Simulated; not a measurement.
# Run report: C$_{2}$H$_{8}$AlClN$_{2}$, molecular dynamics (part 1 of 4)

System: C$_{2}$H$_{8}$AlClN$_{2}$.
Method: RKS BHLYP/6-31G.

It belongs to a series of runs on one base structure; here: dynamics from the highest image of the converged band. Figures and captions count atoms from 1; the log counts them from 0 in places.

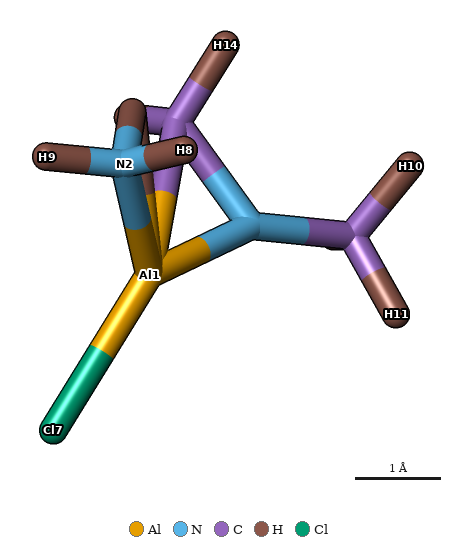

The starting structure (stick view, seen at a tilt; atoms are numbered from 1 in the order of the input). Sticks mark near contacts. Bond lengths as drawn: Al–C 2.18 Å, Al–Cl 2.18 Å, Al–H 1.96 Å, Al–N 1.74 to 1.93 Å, C–H 1.09 Å, C–N 1.43 to 1.51 Å and H–N 1.01 to 1.24 Å.

The input:
```yaml
crystal:
  periodic: [false, false, false]
  atoms:
    - { symbol: Al, position_ang: [0.283741, -1.096383, -0.650468] }
    - { symbol: "N", position_ang: [0.794614, -1.796118, 1.074931] }
    - { symbol: "N", position_ang: [-0.05557, 0.603814, -0.528323] }
    - { symbol: C, position_ang: [0.054675, 1.972123, -0.935869] }
    - { symbol: C, position_ang: [-0.973093, 0.176255, 0.587069] }
    - { symbol: H, position_ang: [-0.151755, -1.021657, 1.254319] }
    - { symbol: Cl, position_ang: [0.3978, -2.572178, -2.253709] }
    - { symbol: H, position_ang: [1.686047, -1.55139, 1.479986] }
    - { symbol: H, position_ang: [0.556738, -2.747874, 1.313238] }
    - { symbol: H, position_ang: [0.347381, 2.608354, -0.096858] }
    - { symbol: H, position_ang: [0.804997, 2.076, -1.715053] }
    - { symbol: H, position_ang: [-0.889648, 2.35704, -1.32607] }
    - { symbol: H, position_ang: [-2.026418, 0.20407, 0.314874] }
    - { symbol: H, position_ang: [-0.829609, 0.788045, 1.481837] }
basis:
  gaussian: { orbitals: "6-31G" }
hamiltonian:
  xc: { name: BHLYP }
md:
  timestep: 0.5
  n_steps: 200
  ensemble: nve
  temperature: 100.0
  initial_velocities: maxwell_boltzmann
  seed: 10992
```

Launch command:
```bash
dft run input.yaml --threads 2 --pin off --max-ram 3072MiB --backend cpu --events-out ev --progress --plain --runs-dir out
```

Log:
```
Engine: dft, aarch64-unknown-linux-gnu
Functional definition: BHLYP
  parameter a = 0.5
  exchange = (1 - a)*b88_x + a*exact_x
  correlation = lyp_c
1132 factors; integrals over basis functions are off by at most 1.7e-4 eV
mean field evaluation 1: about -24290.3925 eV, gradient 5.7e1 eV
mean field evaluation 2: about -24287.1300 eV, gradient 6.8e1 eV
mean field evaluation 4: about -24297.9162 eV, gradient 2.6e0 eV
mean field evaluation 8: about -24297.9300 eV, gradient 4.8e-2 eV
mean field evaluation 16: about -24297.9300 eV, gradient 1.2e-5 eV
mean field -24297.93000708 eV, -892.9324580316 hartree, gradient 1.2e-5 eV, S^2 0.000000; 0 other end points of the search recorded, 0 dependent functions left out
the calculation of the forces begins
reference -24297.93019526 eV, -892.9324649472 hartree; 32, 32 occupied and 46, 46 virtual orbitals, 1132 factors
md step     0: t =     0.00 fs  T =   100.0 K  F+E_penalty+E_count = -24297.93000708 eV  E_kin = 0.155112 eV  conserved = -24297.77489508 eV  (26 SCF iters)
these checks for a lower state are left out or cut short: starts, cluster_reference, orbital_swaps, neighbouring_geometries, increment
1132 factors; integrals over basis functions are off by at most 1.7e-4 eV
mean field -24297.92532837 eV, -892.9322860923 hartree, gradient 4.6e-5 eV, S^2 0.000000; 0 other end points of the search recorded, 0 dependent functions left out
the calculation of the forces begins
reference -24297.92551653 eV, -892.9322930072 hartree; 32, 32 occupied and 46, 46 virtual orbitals, 1132 factors
md step     1: t =     0.50 fs  T =    97.0 K  F+E_penalty+E_count = -24297.92532837 eV  E_kin = 0.150528 eV  conserved = -24297.77480047 eV  (27 SCF iters)
[... from here on the SCF iterations and repeated set-up lines of each step are left out, up to the last step ...]
md step     2: t =     1.00 fs  T =    89.2 K  F+E_penalty+E_count = -24297.91292584 eV  E_kin = 0.138372 eV  conserved = -24297.77455407 eV  (27 SCF iters)
md step     3: t =     1.50 fs  T =    78.9 K  F+E_penalty+E_count = -24297.89664377 eV  E_kin = 0.122401 eV  conserved = -24297.77424316 eV  (27 SCF iters)
md step     4: t =     2.00 fs  T =    69.2 K  F+E_penalty+E_count = -24297.88133159 eV  E_kin = 0.107354 eV  conserved = -24297.77397746 eV  (27 SCF iters)
md step     5: t =     2.50 fs  T =    62.7 K  F+E_penalty+E_count = -24297.87113821 eV  E_kin = 0.097294 eV  conserved = -24297.77384446 eV  (27 SCF iters)
md step     6: t =     3.00 fs  T =    60.8 K  F+E_penalty+E_count = -24297.86814730 eV  E_kin = 0.094273 eV  conserved = -24297.77387440 eV  (27 SCF iters)
md step     7: t =     3.50 fs  T =    63.1 K  F+E_penalty+E_count = -24297.87191458 eV  E_kin = 0.097889 eV  conserved = -24297.77402587 eV  (27 SCF iters)
md step     8: t =     4.00 fs  T =    68.3 K  F+E_penalty+E_count = -24297.88010530 eV  E_kin = 0.105899 eV  conserved = -24297.77420599 eV  (27 SCF iters)
md step     9: t =     4.50 fs  T =    74.5 K  F+E_penalty+E_count = -24297.88993613 eV  E_kin = 0.115626 eV  conserved = -24297.77431006 eV  (27 SCF iters)
md step    10: t =     5.00 fs  T =    80.9 K  F+E_penalty+E_count = -24297.89979929 eV  E_kin = 0.125533 eV  conserved = -24297.77426586 eV  (27 SCF iters)
md step    11: t =     5.50 fs  T =    87.9 K  F+E_penalty+E_count = -24297.91039717 eV  E_kin = 0.136338 eV  conserved = -24297.77405966 eV  (26 SCF iters)
md step    12: t =     6.00 fs  T =    97.5 K  F+E_penalty+E_count = -24297.92496366 eV  E_kin = 0.151225 eV  conserved = -24297.77373875 eV  (26 SCF iters)
md step    13: t =     6.50 fs  T =   112.9 K  F+E_penalty+E_count = -24297.94854591 eV  E_kin = 0.175160 eV  conserved = -24297.77338635 eV  (26 SCF iters)
md step    14: t =     7.00 fs  T =   137.7 K  F+E_penalty+E_count = -24297.98674241 eV  E_kin = 0.213662 eV  conserved = -24297.77308035 eV  (26 SCF iters)
md step    15: t =     7.50 fs  T =   175.1 K  F+E_penalty+E_count = -24298.04451754 eV  E_kin = 0.271650 eV  conserved = -24297.77286766 eV  (26 SCF iters)
md step    16: t =     8.00 fs  T =   227.4 K  F+E_penalty+E_count = -24298.12551610 eV  E_kin = 0.352746 eV  conserved = -24297.77277034 eV  (26 SCF iters)
md step    17: t =     8.50 fs  T =   295.9 K  F+E_penalty+E_count = -24298.23177035 eV  E_kin = 0.458934 eV  conserved = -24297.77283672 eV  (26 SCF iters)
md step    18: t =     9.00 fs  T =   380.3 K  F+E_penalty+E_count = -24298.36308703 eV  E_kin = 0.589881 eV  conserved = -24297.77320591 eV  (26 SCF iters)
md step    19: t =     9.50 fs  T =   477.7 K  F+E_penalty+E_count = -24298.51517766 eV  E_kin = 0.741027 eV  conserved = -24297.77415070 eV  (26 SCF iters)
md step    20: t =    10.00 fs  T =   580.2 K  F+E_penalty+E_count = -24298.67596981 eV  E_kin = 0.899936 eV  conserved = -24297.77603366 eV  (26 SCF iters)
md step    21: t =    10.50 fs  T =   671.7 K  F+E_penalty+E_count = -24298.82093412 eV  E_kin = 1.041878 eV  conserved = -24297.77905564 eV  (26 SCF iters)
md step    22: t =    11.00 fs  T =   727.8 K  F+E_penalty+E_count = -24298.91146927 eV  E_kin = 1.128849 eV  conserved = -24297.78262061 eV  (26 SCF iters)
md step    23: t =    11.50 fs  T =   722.8 K  F+E_penalty+E_count = -24298.90560932 eV  E_kin = 1.121119 eV  conserved = -24297.78449025 eV  (26 SCF iters)
md step    24: t =    12.00 fs  T =   651.2 K  F+E_penalty+E_count = -24298.79141077 eV  E_kin = 1.010124 eV  conserved = -24297.78128682 eV  (26 SCF iters)
md step    25: t =    12.50 fs  T =   553.1 K  F+E_penalty+E_count = -24298.63090164 eV  E_kin = 0.857968 eV  conserved = -24297.77293387 eV  (25 SCF iters)
md step    26: t =    13.00 fs  T =   505.6 K  F+E_penalty+E_count = -24298.55131457 eV  E_kin = 0.784223 eV  conserved = -24297.76709181 eV  (25 SCF iters)
md step    27: t =    13.50 fs  T =   557.9 K  F+E_penalty+E_count = -24298.63624298 eV  E_kin = 0.865387 eV  conserved = -24297.77085574 eV  (26 SCF iters)
md step    28: t =    14.00 fs  T =   679.2 K  F+E_penalty+E_count = -24298.83275738 eV  E_kin = 1.053445 eV  conserved = -24297.77931283 eV  (25 SCF iters)
md step    29: t =    14.50 fs  T =   793.6 K  F+E_penalty+E_count = -24299.01491516 eV  E_kin = 1.230990 eV  conserved = -24297.78392542 eV  (25 SCF iters)
md step    30: t =    15.00 fs  T =   850.5 K  F+E_penalty+E_count = -24299.10249692 eV  E_kin = 1.319236 eV  conserved = -24297.78326052 eV  (25 SCF iters)
md step    31: t =    15.50 fs  T =   845.2 K  F+E_penalty+E_count = -24299.09123546 eV  E_kin = 1.310985 eV  conserved = -24297.78025057 eV  (25 SCF iters)
md step    32: t =    16.00 fs  T =   799.1 K  F+E_penalty+E_count = -24299.01671538 eV  E_kin = 1.239446 eV  conserved = -24297.77726962 eV  (25 SCF iters)
md step    33: t =    16.50 fs  T =   737.6 K  F+E_penalty+E_count = -24298.91929758 eV  E_kin = 1.144174 eV  conserved = -24297.77512375 eV  (25 SCF iters)
md step    34: t =    17.00 fs  T =   680.9 K  F+E_penalty+E_count = -24298.82989024 eV  E_kin = 1.056117 eV  conserved = -24297.77377331 eV  (25 SCF iters)
md step    35: t =    17.50 fs  T =   642.0 K  F+E_penalty+E_count = -24298.76880503 eV  E_kin = 0.995844 eV  conserved = -24297.77296097 eV  (25 SCF iters)
md step    36: t =    18.00 fs  T =   629.3 K  F+E_penalty+E_count = -24298.74867440 eV  E_kin = 0.976191 eV  conserved = -24297.77248315 eV  (26 SCF iters)
md step    37: t =    18.50 fs  T =   647.8 K  F+E_penalty+E_count = -24298.77707905 eV  E_kin = 1.004830 eV  conserved = -24297.77224915 eV  (26 SCF iters)
md step    38: t =    19.00 fs  T =   699.8 K  F+E_penalty+E_count = -24298.85772606 eV  E_kin = 1.085467 eV  conserved = -24297.77225948 eV  (26 SCF iters)
md step    39: t =    19.50 fs  T =   785.1 K  F+E_penalty+E_count = -24298.99036045 eV  E_kin = 1.217789 eV  conserved = -24297.77257107 eV  (25 SCF iters)
md step    40: t =    20.00 fs  T =   900.4 K  F+E_penalty+E_count = -24299.16989295 eV  E_kin = 1.396614 eV  conserved = -24297.77327855 eV  (26 SCF iters)
md step    41: t =    20.50 fs  T =  1038.3 K  F+E_penalty+E_count = -24299.38504573 eV  E_kin = 1.610526 eV  conserved = -24297.77451995 eV  (25 SCF iters)
md step    42: t =    21.00 fs  T =  1186.3 K  F+E_penalty+E_count = -24299.61651547 eV  E_kin = 1.840030 eV  conserved = -24297.77648589 eV  (25 SCF iters)
md step    43: t =    21.50 fs  T =  1325.1 K  F+E_penalty+E_count = -24299.83468786 eV  E_kin = 2.055327 eV  conserved = -24297.77936114 eV  (24 SCF iters)
md step    44: t =    22.00 fs  T =  1428.1 K  F+E_penalty+E_count = -24299.99812845 eV  E_kin = 2.215104 eV  conserved = -24297.78302465 eV  (26 SCF iters)
md step    45: t =    22.50 fs  T =  1464.4 K  F+E_penalty+E_count = -24300.05770738 eV  E_kin = 2.271397 eV  conserved = -24297.78631075 eV  (26 SCF iters)
md step    46: t =    23.00 fs  T =  1412.3 K  F+E_penalty+E_count = -24299.97687201 eV  E_kin = 2.190656 eV  conserved = -24297.78621560 eV  (26 SCF iters)
md step    47: t =    23.50 fs  T =  1287.1 K  F+E_penalty+E_count = -24299.77587656 eV  E_kin = 1.996386 eV  conserved = -24297.77949090 eV  (25 SCF iters)
md step    48: t =    24.00 fs  T =  1161.3 K  F+E_penalty+E_count = -24299.57023383 eV  E_kin = 1.801253 eV  conserved = -24297.76898041 eV  (25 SCF iters)
md step    49: t =    24.50 fs  T =  1129.8 K  F+E_penalty+E_count = -24299.51804045 eV  E_kin = 1.752525 eV  conserved = -24297.76551555 eV  (26 SCF iters)
md step    50: t =    25.00 fs  T =  1222.4 K  F+E_penalty+E_count = -24299.66933946 eV  E_kin = 1.896071 eV  conserved = -24297.77326866 eV  (25 SCF iters)
md step    51: t =    25.50 fs  T =  1372.2 K  F+E_penalty+E_count = -24299.91120982 eV  E_kin = 2.128508 eV  conserved = -24297.78270200 eV  (25 SCF iters)
md step    52: t =    26.00 fs  T =  1488.6 K  F+E_penalty+E_count = -24300.09492141 eV  E_kin = 2.308941 eV  conserved = -24297.78597996 eV  (25 SCF iters)
md step    53: t =    26.50 fs  T =  1527.3 K  F+E_penalty+E_count = -24300.15307214 eV  E_kin = 2.369068 eV  conserved = -24297.78400394 eV  (24 SCF iters)
md step    54: t =    27.00 fs  T =  1494.9 K  F+E_penalty+E_count = -24300.09913573 eV  E_kin = 2.318807 eV  conserved = -24297.78032847 eV  (25 SCF iters)
md step    55: t =    27.50 fs  T =  1419.9 K  F+E_penalty+E_count = -24299.97944079 eV  E_kin = 2.202404 eV  conserved = -24297.77703653 eV  (25 SCF iters)
md step    56: t =    28.00 fs  T =  1331.6 K  F+E_penalty+E_count = -24299.84015884 eV  E_kin = 2.065454 eV  conserved = -24297.77470531 eV  (25 SCF iters)
md step    57: t =    28.50 fs  T =  1252.4 K  F+E_penalty+E_count = -24299.71582533 eV  E_kin = 1.942552 eV  conserved = -24297.77327311 eV  (25 SCF iters)
md step    58: t =    29.00 fs  T =  1196.5 K  F+E_penalty+E_count = -24299.62848618 eV  E_kin = 1.855956 eV  conserved = -24297.77253065 eV  (25 SCF iters)
md step    59: t =    29.50 fs  T =  1171.9 K  F+E_penalty+E_count = -24299.58996849 eV  E_kin = 1.817684 eV  conserved = -24297.77228409 eV  (25 SCF iters)
md step    60: t =    30.00 fs  T =  1181.1 K  F+E_penalty+E_count = -24299.60443217 eV  E_kin = 1.832045 eV  conserved = -24297.77238732 eV  (25 SCF iters)
md step    61: t =    30.50 fs  T =  1223.4 K  F+E_penalty+E_count = -24299.67045079 eV  E_kin = 1.897700 eV  conserved = -24297.77275100 eV  (26 SCF iters)
md step    62: t =    31.00 fs  T =  1295.2 K  F+E_penalty+E_count = -24299.78236096 eV  E_kin = 2.009003 eV  conserved = -24297.77335802 eV  (25 SCF iters)
md step    63: t =    31.50 fs  T =  1390.2 K  F+E_penalty+E_count = -24299.93059146 eV  E_kin = 2.156305 eV  conserved = -24297.77428626 eV  (25 SCF iters)
md step    64: t =    32.00 fs  T =  1498.9 K  F+E_penalty+E_count = -24300.10064980 eV  E_kin = 2.324937 eV  conserved = -24297.77571289 eV  (25 SCF iters)
md step    65: t =    32.50 fs  T =  1607.2 K  F+E_penalty+E_count = -24300.27080007 eV  E_kin = 2.492955 eV  conserved = -24297.77784471 eV  (25 SCF iters)
md step    66: t =    33.00 fs  T =  1694.9 K  F+E_penalty+E_count = -24300.40968097 eV  E_kin = 2.629011 eV  conserved = -24297.78067001 eV  (25 SCF iters)
md step    67: t =    33.50 fs  T =  1737.0 K  F+E_penalty+E_count = -24300.47777669 eV  E_kin = 2.694338 eV  conserved = -24297.78343891 eV  (24 SCF iters)
md step    68: t =    34.00 fs  T =  1712.3 K  F+E_penalty+E_count = -24300.44009758 eV  E_kin = 2.655938 eV  conserved = -24297.78415981 eV  (24 SCF iters)
md step    69: t =    34.50 fs  T =  1621.4 K  F+E_penalty+E_count = -24300.29542476 eV  E_kin = 2.514960 eV  conserved = -24297.78046513 eV  (24 SCF iters)
md step    70: t =    35.00 fs  T =  1504.1 K  F+E_penalty+E_count = -24300.10631271 eV  E_kin = 2.333097 eV  conserved = -24297.77321567 eV  (25 SCF iters)
md step    71: t =    35.50 fs  T =  1426.0 K  F+E_penalty+E_count = -24299.98049866 eV  E_kin = 2.211832 eV  conserved = -24297.76866653 eV  (25 SCF iters)
md step    72: t =    36.00 fs  T =  1426.0 K  F+E_penalty+E_count = -24299.98336198 eV  E_kin = 2.211878 eV  conserved = -24297.77148376 eV  (25 SCF iters)
md step    73: t =    36.50 fs  T =  1481.7 K  F+E_penalty+E_count = -24300.07598394 eV  E_kin = 2.298245 eV  conserved = -24297.77773896 eV  (25 SCF iters)
md step    74: t =    37.00 fs  T =  1537.2 K  F+E_penalty+E_count = -24300.16574348 eV  E_kin = 2.384410 eV  conserved = -24297.78133359 eV  (25 SCF iters)
md step    75: t =    37.50 fs  T =  1553.9 K  F+E_penalty+E_count = -24300.19142251 eV  E_kin = 2.410318 eV  conserved = -24297.78110466 eV  (25 SCF iters)
md step    76: t =    38.00 fs  T =  1526.3 K  F+E_penalty+E_count = -24300.14651554 eV  E_kin = 2.367475 eV  conserved = -24297.77904071 eV  (25 SCF iters)
md step    77: t =    38.50 fs  T =  1468.7 K  F+E_penalty+E_count = -24300.05506712 eV  E_kin = 2.278182 eV  conserved = -24297.77688539 eV  (24 SCF iters)
md step    78: t =    39.00 fs  T =  1399.6 K  F+E_penalty+E_count = -24299.94621458 eV  E_kin = 2.170923 eV  conserved = -24297.77529196 eV  (25 SCF iters)
md step    79: t =    39.50 fs  T =  1333.7 K  F+E_penalty+E_count = -24299.84297650 eV  E_kin = 2.068704 eV  conserved = -24297.77427278 eV  (25 SCF iters)
md step    80: t =    40.00 fs  T =  1281.1 K  F+E_penalty+E_count = -24299.76077943 eV  E_kin = 1.987124 eV  conserved = -24297.77365528 eV  (25 SCF iters)
md step    81: t =    40.50 fs  T =  1248.1 K  F+E_penalty+E_count = -24299.70929828 eV  E_kin = 1.936000 eV  conserved = -24297.77329812 eV  (25 SCF iters)
md step    82: t =    41.00 fs  T =  1238.5 K  F+E_penalty+E_count = -24299.69423266 eV  E_kin = 1.921085 eV  conserved = -24297.77314781 eV  (27 SCF iters)
md step    83: t =    41.50 fs  T =  1253.8 K  F+E_penalty+E_count = -24299.71796682 eV  E_kin = 1.944735 eV  conserved = -24297.77323175 eV  (25 SCF iters)
md step    84: t =    42.00 fs  T =  1292.9 K  F+E_penalty+E_count = -24299.77912082 eV  E_kin = 2.005488 eV  conserved = -24297.77363235 eV  (25 SCF iters)
md step    85: t =    42.50 fs  T =  1351.9 K  F+E_penalty+E_count = -24299.87135833 eV  E_kin = 2.096892 eV  conserved = -24297.77446618 eV  (25 SCF iters)
md step    86: t =    43.00 fs  T =  1422.1 K  F+E_penalty+E_count = -24299.98176742 eV  E_kin = 2.205882 eV  conserved = -24297.77588519 eV  (25 SCF iters)
md step    87: t =    43.50 fs  T =  1489.8 K  F+E_penalty+E_count = -24300.08893337 eV  E_kin = 2.310880 eV  conserved = -24297.77805357 eV  (25 SCF iters)
md step    88: t =    44.00 fs  T =  1534.6 K  F+E_penalty+E_count = -24300.16128019 eV  E_kin = 2.380298 eV  conserved = -24297.78098181 eV  (25 SCF iters)
md step    89: t =    44.50 fs  T =  1530.8 K  F+E_penalty+E_count = -24300.15851531 eV  E_kin = 2.374480 eV  conserved = -24297.78403548 eV  (26 SCF iters)
md step    90: t =    45.00 fs  T =  1455.9 K  F+E_penalty+E_count = -24300.04346310 eV  E_kin = 2.258254 eV  conserved = -24297.78520870 eV  (24 SCF iters)
md step    91: t =    45.50 fs  T =  1309.7 K  F+E_penalty+E_count = -24299.81303134 eV  E_kin = 2.031534 eV  conserved = -24297.78149718 eV  (25 SCF iters)
md step    92: t =    46.00 fs  T =  1137.9 K  F+E_penalty+E_count = -24299.53788764 eV  E_kin = 1.765078 eV  conserved = -24297.77280965 eV  (25 SCF iters)
md step    93: t =    46.50 fs  T =  1023.3 K  F+E_penalty+E_count = -24299.35361160 eV  E_kin = 1.587296 eV  conserved = -24297.76631548 eV  (25 SCF iters)
md step    94: t =    47.00 fs  T =  1022.4 K  F+E_penalty+E_count = -24299.35524733 eV  E_kin = 1.585817 eV  conserved = -24297.76943055 eV  (25 SCF iters)
md step    95: t =    47.50 fs  T =  1108.6 K  F+E_penalty+E_count = -24299.49778402 eV  E_kin = 1.719587 eV  conserved = -24297.77819740 eV  (25 SCF iters)
md step    96: t =    48.00 fs  T =  1202.2 K  F+E_penalty+E_count = -24299.64855172 eV  E_kin = 1.864752 eV  conserved = -24297.78379958 eV  (25 SCF iters)
md step    97: t =    48.50 fs  T =  1242.6 K  F+E_penalty+E_count = -24299.71128900 eV  E_kin = 1.927457 eV  conserved = -24297.78383204 eV  (26 SCF iters)
md step    98: t =    49.00 fs  T =  1218.2 K  F+E_penalty+E_count = -24299.67039707 eV  E_kin = 1.889533 eV  conserved = -24297.78086377 eV  (26 SCF iters)
md step    99: t =    49.50 fs  T =  1149.4 K  F+E_penalty+E_count = -24299.56037483 eV  E_kin = 1.782877 eV  conserved = -24297.77749808 eV  (26 SCF iters)
md step   100: t =    50.00 fs  T =  1065.3 K  F+E_penalty+E_count = -24299.42732317 eV  E_kin = 1.652390 eV  conserved = -24297.77493354 eV  (26 SCF iters)
md step   101: t =    50.50 fs  T =   989.7 K  F+E_penalty+E_count = -24299.30859701 eV  E_kin = 1.535162 eV  conserved = -24297.77343532 eV  (26 SCF iters)
md step   102: t =    51.00 fs  T =   937.4 K  F+E_penalty+E_count = -24299.22685067 eV  E_kin = 1.453993 eV  conserved = -24297.77285810 eV  (26 SCF iters)
md step   103: t =    51.50 fs  T =   914.3 K  F+E_penalty+E_count = -24299.19115172 eV  E_kin = 1.418244 eV  conserved = -24297.77290765 eV  (27 SCF iters)
md step   104: t =    52.00 fs  T =   920.4 K  F+E_penalty+E_count = -24299.20094740 eV  E_kin = 1.427665 eV  conserved = -24297.77328283 eV  (29 SCF iters)
```

Cost: the BHLYP/6-31G dynamics run behind this (14 atoms in its input) took 10 min of wall time on 2 threads of Arm Neoverse V1, with a peak memory of 0.2 GiB. The host was shared with other jobs. The program was a development build.
